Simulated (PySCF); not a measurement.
# Spin–spin coupling calculation, with input and output: C6H11N

System: C6H11N.
Method: LDA/ANO-RCC-VDZP indirect spin-spin coupling, non-relativistic, IEF-PCM dichloromethane (PySCF 2.14.0).

The geometry comes from this level: GFN2-xTB. It belongs to a series of runs on one base structure; here: solvent dichloromethane; LDA/ANO-RCC-VDZP; grid level 4; damp 0.3. Figures and captions count atoms from 1; the log counts them from 0 in places.

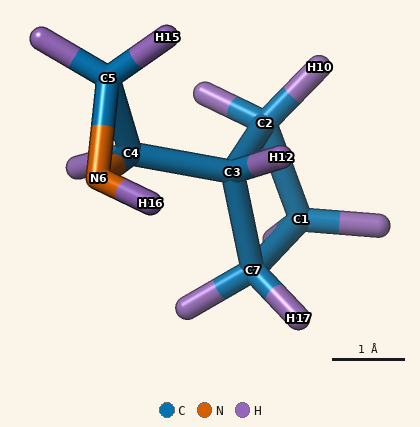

**Figure 1.** The structure (stick view, seen at a tilt; atoms are numbered from 1 in the order of the input). Bond lengths as drawn: C–C 1.48 to 1.54 Å, C–H 1.08 to 1.09 Å, C–N 1.45 Å and H–N 1.02 Å.

### The input
```
{"job": {"kind": "j", "xc": "LDA", "basis": "ANO-RCC-VDZP", "solvent": "dichloromethane", "grid": 4, "scf": {"damp": 0.3}}, "charge": 0, "multiplicity": 1}
C      2.114155    -0.428982     0.523319
C      1.315386    -0.134950    -0.755499
C      0.121957     0.328627     0.104632
C     -1.205856    -0.303049    -0.213372
C     -2.171629     0.378823    -1.104225
N     -2.439886     0.239851     0.310576
C      0.846902    -0.199158     1.359745
H      2.891943     0.306391     0.718438
H      2.547734    -1.424438     0.589456
H      1.739234     0.615815    -1.418998
H      1.086728    -1.027509    -1.334770
H      0.019100     1.416949     0.116381
H     -1.189592    -1.388707    -0.231198
H     -2.811930    -0.211266    -1.745088
H     -1.910339     1.351003    -1.506966
H     -2.311284     1.099147     0.837290
H      0.942729     0.507171     2.181639
H      0.405889    -1.119399     1.736989
```

The first line tells a small driver script what to run in PySCF; the rest is the geometry in Å.

Command:
```bash
OMP_NUM_THREADS=1 python <driver script> task.json out
```

### The program's output
```
damping 0.30 in the first 6 cycles
final grid: 372312 points
cycle   1  E = -287.2633833888  dE =  7.459e-01  |g| = 6.239e-01  |ddm| = 5.857e+00
cycle   2  E = -287.3127332740  dE = -4.935e-02  |g| = 4.905e-01  |ddm| = 1.324e+00
cycle   3  E = -287.3315771175  dE = -1.884e-02  |g| = 4.050e-01  |ddm| = 1.018e+00
cycle   4  E = -287.3425532922  dE = -1.098e-02  |g| = 3.496e-01  |ddm| = 8.692e-01
cycle   5  E = -287.3496665788  dE = -7.113e-03  |g| = 3.093e-01  |ddm| = 7.510e-01
cycle   6  E = -287.3019779494  dE =  4.769e-02  |g| = 5.342e-01  |ddm| = 9.707e-01
cycle   7  E = -287.1650836146  dE =  1.369e-01  |g| = 9.274e-01  |ddm| = 1.549e+00
cycle   8  E = -287.3728289179  dE = -2.077e-01  |g| = 5.424e-02  |ddm| = 9.010e-01
cycle   9  E = -287.3734465202  dE = -6.176e-04  |g| = 2.118e-02  |ddm| = 7.256e-02
cycle  10  E = -287.3735339862  dE = -8.747e-05  |g| = 6.818e-03  |ddm| = 2.114e-02
cycle  11  E = -287.3735447622  dE = -1.078e-05  |g| = 6.803e-04  |ddm| = 7.010e-03
cycle  12  E = -287.3735448717  dE = -1.094e-07  |g| = 3.020e-04  |ddm| = 1.093e-03
cycle  13  E = -287.3735448920  dE = -2.034e-08  |g| = 9.076e-05  |ddm| = 3.705e-04
cycle  14  E = -287.3735448940  dE = -2.030e-09  |g| = 9.471e-06  |ddm| = 1.012e-04
cycle  15  E = -287.3735448941  dE = -1.512e-11  |g| = 5.214e-06  |ddm| = 1.388e-05
converged SCF energy = -287.3735448941

Indirect spin-spin couplings (Hz)
  i      j    bonds     total        FC       PSO       DSO        SD
  0 C    1 C    1     68.318    67.049     1.056     0.212         -
  0 C    2 C    2      1.136     1.223    -0.144     0.057         -
  0 C    3 C    3      3.250     3.281     0.001    -0.033         -
  0 C    4 C    4     -0.222    -0.214     0.053    -0.061         -
  0 C    6 C    1     68.673    67.426     1.034     0.213         -
  0 C    7 H    1     83.468    81.669     0.945     0.853         -
  0 C    8 H    1     87.815    86.052     0.920     0.843         -
  0 C    9 H    2     -1.368    -1.580     0.430    -0.218         -
  0 C   10 H    2     -2.340    -2.590     0.414    -0.164         -
  0 C   11 H    3      0.440     0.535     0.134    -0.229         -
  0 C   12 H    4     -0.177    -0.160     0.055    -0.071         -
  0 C   16 H    2     -1.366    -1.575     0.426    -0.217         -
  0 C   17 H    2     -2.284    -2.530     0.411    -0.165         -
  1 C    2 C    1     62.816    61.649     0.913     0.254         -
  1 C    3 C    2     -1.023    -0.890    -0.180     0.047         -
  1 C    4 C    3      0.604     0.609     0.004    -0.008         -
  1 C    5 N    3     -0.028    -0.120     0.106     0.028    -0.043
  1 C    6 C    2      1.160     1.235    -0.116     0.041         -
  1 C    7 H    2     -2.168    -2.403     0.409    -0.174         -
  1 C    8 H    2     -1.445    -1.659     0.422    -0.208         -
  1 C    9 H    1     88.398    86.636     0.876     0.886         -
  1 C   10 H    1     85.436    83.642     0.860     0.935         -
  1 C   11 H    2     -1.263    -1.488     0.298    -0.072         -
  1 C   12 H    3      1.469     1.419    -0.032     0.082         -
  1 C   13 H    4      0.516     0.545     0.126    -0.155         -
  1 C   14 H    4     -0.181    -0.207     0.004     0.022         -
  1 C   15 H    4     -0.652    -0.584     0.167    -0.235         -
  1 C   16 H    3      6.470     6.683     0.225    -0.438         -
  1 C   17 H    3      0.296     0.430     0.130    -0.263         -
  2 C    3 C    1     75.905    76.715    -1.120     0.310         -
  2 C    4 C    2     -1.303    -1.165    -0.149     0.012         -
  2 C    5 N    2      1.222     1.021     0.208     0.001    -0.007
  2 C    6 C    1     63.076    61.884     0.938     0.254         -
  2 C    7 H    3      0.494     0.606     0.104    -0.216         -
  2 C    8 H    3      6.040     6.258     0.168    -0.386         -
  2 C    9 H    2     -1.064    -1.282     0.317    -0.099         -
  2 C   10 H    2     -2.762    -3.123     0.402    -0.041         -
  2 C   11 H    1     94.026    92.163     0.638     1.225         -
  2 C   12 H    2      5.325     5.391    -0.044    -0.023         -
  2 C   13 H    3      1.489     1.622     0.227    -0.360         -
  2 C   14 H    3      4.477     4.466    -0.147     0.159         -
  2 C   15 H    3      6.735     6.678    -0.152     0.208         -
  2 C   16 H    2     -1.143    -1.363     0.318    -0.099         -
  2 C   17 H    2     -2.723    -3.075     0.393    -0.040         -
  3 C    4 C    1     67.926    68.385    -0.693     0.234         -
  3 C    5 N    1     -1.286    -1.582     0.382    -0.090     0.003
  3 C    6 C    2     -1.546    -1.371    -0.220     0.045         -
  3 C    8 H    4      0.456     0.513     0.089    -0.146         -
  3 C    9 H    3      3.016     3.082     0.110    -0.176         -
  3 C   10 H    3      9.396     9.274    -0.192     0.314         -
  3 C   11 H    2     -2.950    -2.975    -0.032     0.057         -
  3 C   12 H    1    130.916   129.398     0.278     1.240         -
  3 C   13 H    2     -0.660    -0.721     0.345    -0.284         -
  3 C   14 H    2     -1.157    -1.209     0.298    -0.246         -
  3 C   15 H    2     -2.221    -2.337     0.485    -0.369         -
  3 C   16 H    3      2.813     2.910     0.089    -0.186         -
  3 C   17 H    3      8.886     8.834    -0.250     0.302         -
  4 C    5 N    1     -0.758    -0.756     0.086    -0.075    -0.013
  4 C    6 C    3      3.729     3.827    -0.033    -0.065         -
  4 C   10 H    4     -0.150    -0.146    -0.021     0.017         -
  4 C   11 H    3      3.459     3.346     0.001     0.112         -
  4 C   12 H    2      0.537     0.522     0.294    -0.279         -
  4 C   13 H    1    113.038   111.597     0.543     0.898         -
  4 C   14 H    1    114.301   112.803     0.564     0.934         -
  4 C   15 H    2     -1.293    -1.385     0.572    -0.480         -
  4 C   17 H    4     -0.191    -0.101     0.164    -0.254         -
  5 N    6 C    3      0.198     0.192     0.000     0.004     0.001
  5 N   11 H    3     -1.203    -1.230    -0.017    -0.008     0.052
  5 N   12 H    2     -8.835    -8.706    -0.288     0.092     0.067
  5 N   13 H    2     -7.236    -7.049    -0.384     0.131     0.067
  5 N   14 H    2      0.367     0.481    -0.305     0.173     0.018
  5 N   15 H    1    -37.269   -34.481    -2.271    -0.353    -0.164
  6 C    7 H    2     -2.199    -2.430     0.403    -0.173         -
  6 C    8 H    2     -1.459    -1.668     0.416    -0.208         -
  6 C    9 H    3      6.406     6.619     0.225    -0.438         -
  6 C   10 H    3      0.250     0.387     0.125    -0.263         -
  6 C   11 H    2     -0.656    -0.883     0.296    -0.070         -
  6 C   12 H    3      3.182     3.129    -0.033     0.086         -
  6 C   13 H    4      1.053     1.126     0.227    -0.300         -
  6 C   14 H    4     -0.381    -0.333     0.169    -0.218         -
  6 C   15 H    4     -0.266    -0.298    -0.034     0.067         -
  6 C   16 H    1     87.803    86.025     0.888     0.889         -
  6 C   17 H    1     85.355    83.567     0.850     0.939         -
  7 H    8 H    2    -11.451   -11.126     2.099    -2.423         -
  7 H    9 H    3      8.460     8.295     0.102     0.062         -
  7 H   10 H    3      6.496     7.139     1.796    -2.439         -
  7 H   11 H    4     -0.374    -0.267     0.241    -0.348         -
  7 H   13 H    6     -0.242     0.001     0.797    -1.040         -
  7 H   15 H    6     -0.167    -0.025     0.504    -0.646         -
  7 H   16 H    3      8.514     8.346     0.098     0.071         -
  7 H   17 H    3      6.533     7.175     1.795    -2.437         -
  8 H    9 H    3      2.254     2.774     1.505    -2.026         -
  8 H   10 H    3      8.678     8.497     0.056     0.125         -
  8 H   11 H    4     -1.812    -1.190     1.570    -2.192         -
  8 H   14 H    6     -0.164     0.056     0.734    -0.954         -
  8 H   16 H    3      2.251     2.771     1.504    -2.024         -
  8 H   17 H    3      8.628     8.447     0.056     0.125         -
  9 H   10 H    2    -11.621   -11.348     1.953    -2.226         -
  9 H   11 H    3      7.406     7.168    -0.145     0.383         -
  9 H   12 H    4     -0.601    -0.280     0.983    -1.303         -
  9 H   13 H    5     -0.181    -0.012     0.527    -0.696         -
  9 H   15 H    5     -0.219    -0.034     0.613    -0.798         -
  9 H   16 H    4      1.059     1.474     1.107    -1.522         -
  9 H   17 H    4     -1.659    -1.015     1.636    -2.279         -
 10 H   11 H    3      5.670     6.272     1.682    -2.284         -
 10 H   15 H    5     -0.343    -0.024     0.936    -1.255         -
 10 H   16 H    4     -1.669    -1.024     1.633    -2.279         -
 10 H   17 H    4     -0.358    -0.225     0.329    -0.463         -
 11 H   12 H    3      5.339     6.107     1.889    -2.658         -
 11 H   13 H    4     -0.734    -0.351     1.196    -1.579         -
 11 H   16 H    3      7.196     6.950    -0.147     0.393         -
 11 H   17 H    3      5.386     5.983     1.683    -2.280         -
 12 H   13 H    3      2.273     2.241     0.234    -0.202         -
 12 H   14 H    3      0.399     1.138     2.031    -2.769         -
 12 H   15 H    3      5.078     5.879     2.512    -3.312         -
 12 H   16 H    4     -0.585    -0.258     0.974    -1.300         -
 13 H   14 H    2     -2.939    -2.389     2.344    -2.893         -
 13 H   15 H    3      5.558     6.372     2.624    -3.438         -
 13 H   16 H    5     -0.503    -0.205     0.962    -1.261         -
 13 H   17 H    5     -0.301    -0.093     0.693    -0.901         -
 14 H   15 H    3      8.931     8.831     0.370    -0.271         -
 14 H   16 H    5     -0.223    -0.063     0.561    -0.721         -
 14 H   17 H    5     -0.332    -0.048     0.871    -1.154         -
 15 H   16 H    5      0.211     0.064    -0.427     0.574         -
 16 H   17 H    2    -11.595   -11.326     1.947    -2.217         -
```

### Results in brief

| quantity | value |
| --- | --- |
| outcome | converged |
| total energy | −287.373545 hartree |
| HOMO | −5.39 eV |
| LUMO | −0.04 eV |
| dipole moment | 1.98 D |
| hardware | 1 CPU thread, shared host |
| wall time | 28 s |
| peak memory | 0.78 GiB |

### Notes

Settings chosen away from the usual ones: solvent dichloromethane; LDA/ANO-RCC-VDZP; grid level 4; damp 0.3.

Hardware used: one thread of AMD EPYC 9R14. The machine was shared with other jobs.
